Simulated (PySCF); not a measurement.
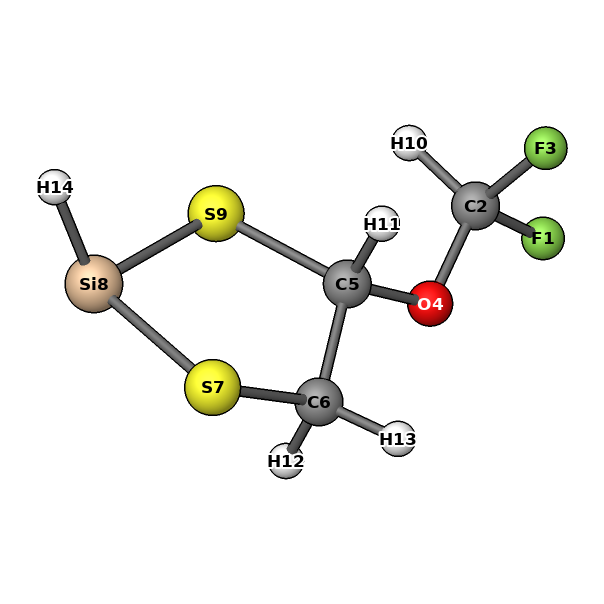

The questions are on Mulliken spin populations. Charge 0, doublet. Computed geometry: GFN2-xTB optimisation. No frequency run is at hand to confirm it as a minimum. Method: UKS B3LYP, pcH-1 on C F H O S Si, non-relativistic (PySCF 2.14.0).

Which atom carries the largest spin population?

Si8 (0.67 e).

Which atom has the lowest spin population?

F1, C2, F3, O4, C6, H10, H11, H12, H13 (0.00 e).

List the Mulliken spin populations.

| atom | value (e) |
| --- | --- |
| F1 | 0.00 |
| C2 | 0.00 |
| F3 | 0.00 |
| O4 | 0.00 |
| C5 | 0.01 |
| C6 | 0.00 |
| S7 | 0.13 |
| Si8 | 0.67 |
| S9 | 0.11 |
| H10 | 0.00 |
| H11 | 0.00 |
| H12 | 0.00 |
| H13 | 0.00 |
| H14 | 0.08 |

Mulliken values depend strongly on the basis set. The geometry is semi-empirical. Around Si such bond lengths and angles can be off by a tenth of an ångström or more and by several degrees, and values that hang on the shape move with them.

The PySCF run behind this (14 atoms in its input) needed 2.4 min on one thread of Arm Neoverse V1, with a peak memory of 1.2 GiB. The host was shared with other jobs, which can slow a run.
